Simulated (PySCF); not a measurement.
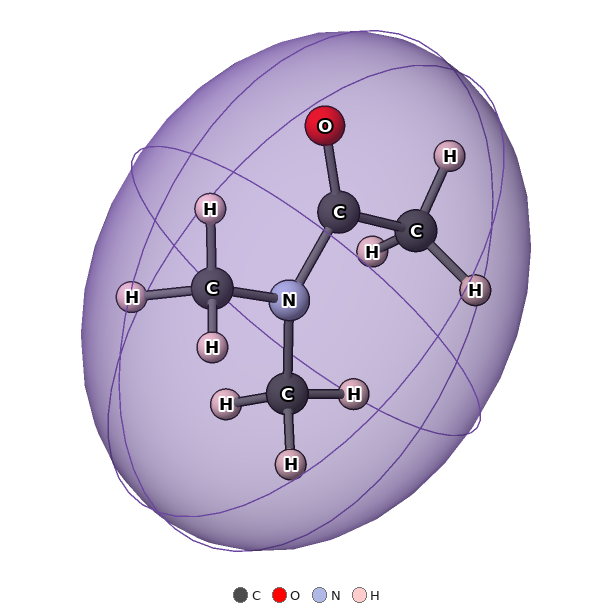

The ellipsoid shows the static dipole polarisability: its half-axes are proportional to the principal values. Geometry: a distorted geometry made from a computed GFN2-xTB structure, not a minimum. Method: CAM-B3LYP/def2-SVPD (PySCF 2.14.0).

> How large and how anisotropic is the polarisability?

Principal values 49.6, 66.9, 74.2 bohr³; mean 63.6 bohr³ (9.42 Å³); anisotropy 21.8 bohr³, so the longest axis is 1.49 times the shortest.

The TDDFT CAM-B3LYP/def2-SVPD run behind this (15 atoms in its input) took 30 s of wall time on one thread (processor not recorded).
